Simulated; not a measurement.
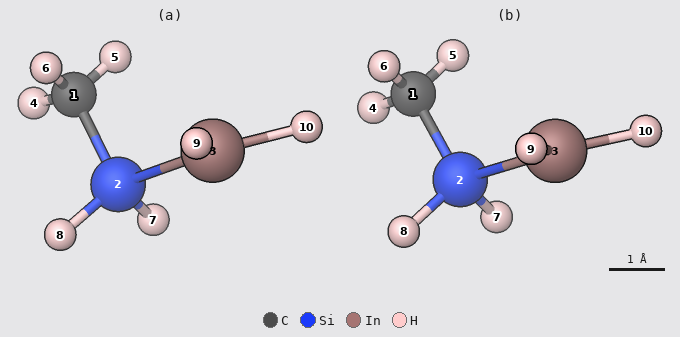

The structure of CH₇InSi before (left) and after (right) a relaxation, at one scale.

A ball-and-stick model, seen from a free direction.

The start comes from GFN2-xTB.

All numbers below come from an electronic-structure code, RKS PBE0-D4/def2-TZVP. Set-up: force threshold 0.005 eV/Å; at most 150 steps.

Summarise the run.

Answer. The largest move after the best rigid fit is that of H9, 0.14 Å. Largest moves by element: H 0.14 Å, Si 0.11 Å, In 0.06 Å, C 0.02 Å. Some distances before and after: In3–H10 1.783 → 1.733 Å, C1–Si2 1.911 → 1.885 Å, Si2–In3 2.601 → 2.580 Å, Si2–H7 1.480 → 1.492 Å. Among the angles between lasting bonds that change: H9–In3–H10 105.9° → 116.4°, Si2–In3–H9 127.4° → 121.8°, C1–Si2–In3 106.6° → 111.9°. The energy falls by 0.080 eV in 7 accepted moves (9 points after the start). Largest force component: 0.74 eV/Å at the start, 0.0016 eV/Å at the end. The line search rejected the trial steps at points 4, 7 of the run, counted from 0. The run took 73 s on 2 threads of Arm Neoverse N1, on a shared host.
